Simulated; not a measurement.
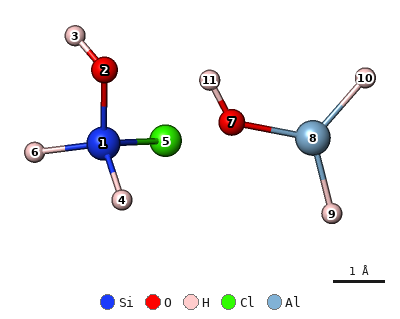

AlSiH6O2Cl, before the relaxation. The picture is a ball-and-stick view, seen at a tilt.

The run was meant to prepare an end point of a later path (reaction) calculation, from a guessed geometry; whether the relaxed structure still is that end point isn't judged here.

Computed with RHF/def2-SVP.

Input
```yaml
crystal:
  periodic: [false, false, false]
  atoms:
    - { symbol: Si, position_ang: [-0.243572, -0.369871, 0.13079] }
    - { symbol: O, position_ang: [-0.998449, -0.065521, 1.582768] }
    - { symbol: H, position_ang: [-1.943833, -0.0278, 1.575718] }
    - { symbol: H, position_ang: [1.040474, -1.034647, 0.308288] }
    - { symbol: Cl, position_ang: [-0.016047, 1.375726, -0.985172] }
    - { symbol: H, position_ang: [-1.165474, -1.195981, -0.676499] }
    - { symbol: O, position_ang: [1.498214, 1.077739, 1.922521] }
    - { symbol: Al, position_ang: [2.5922, 2.354527, 1.668973] }
    - { symbol: H, position_ang: [3.788187, 2.079766, 0.68832] }
    - { symbol: H, position_ang: [2.395125, 3.726978, 2.425178] }
    - { symbol: H, position_ang: [0.701876, 1.035984, 2.469015] }
basis:
  gaussian: { orbitals: def2-SVP }
hamiltonian:
  xc: hf
relax:
  f_tol: 0.03
  max_steps: 50
```

Command:
```bash
dft run input.yaml --threads 2 --pin off --max-ram 3072MiB --backend cpu --events-out ev --progress --plain --runs-dir out
```

Predict the outcome.

The largest move after the best rigid fit is that of H10, 1.09 Å. By element the largest moves are H 1.09 Å, Cl 0.64 Å, O 0.59 Å, Al 0.40 Å, Si 0.04 Å. Among the contacts that change: Cl5–Al8 3.848 → 2.875 Å, Si1–Cl5 2.084 → 2.114 Å, Si1–O2 1.665 → 1.635 Å, O7–H11 0.967 → 0.942 Å. Bond angles that change, for instance: Si1–O2–H3 117.0° → 121.1°, O2–Si1–H6 107.2° → 111.0°, Al8–O7–H11 130.3° → 127.1°. Over 16 accepted moves (17 points after the start) the energy falls by 14.9 kJ/mol. The largest force component goes from 1.1 to 0.03 eV/Å. The line search rejected the trial step at point 9 of the run, counted from 0. The forces were under the threshold at step 12 (counted from 0), but the run went on from there.

Final geometry:

```xyz
11

Si   -0.2324   -0.3359    0.1568
O    -0.9809    0.0165    1.5671
H    -1.8129    0.4631    1.5800
H     0.8576   -1.2750    0.3775
Cl    0.5507    1.4331   -0.6963
H    -1.1986   -0.7944   -0.8524
O     1.8958    0.7742    2.2378
Al    2.2820    2.2418    1.4518
H     3.6135    2.2617    0.6154
H     1.4943    3.5546    1.8428
H     1.1796    0.6172    2.8295
```

After the run, drawn alike:

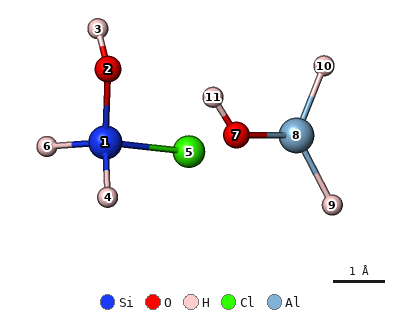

Limits of the set-up: the start holds two separate molecules, 2.2 Å apart at their closest, whose relative position is a soft coordinate and is computed without a dispersion correction; Hartree-Fock leaves out electron correlation.

The run behind this (11 atoms in its input) took 26 s on 2 threads of Arm Neoverse V2, with a peak memory of 0.24 GiB. The host was shared with other jobs. The program was a development build.
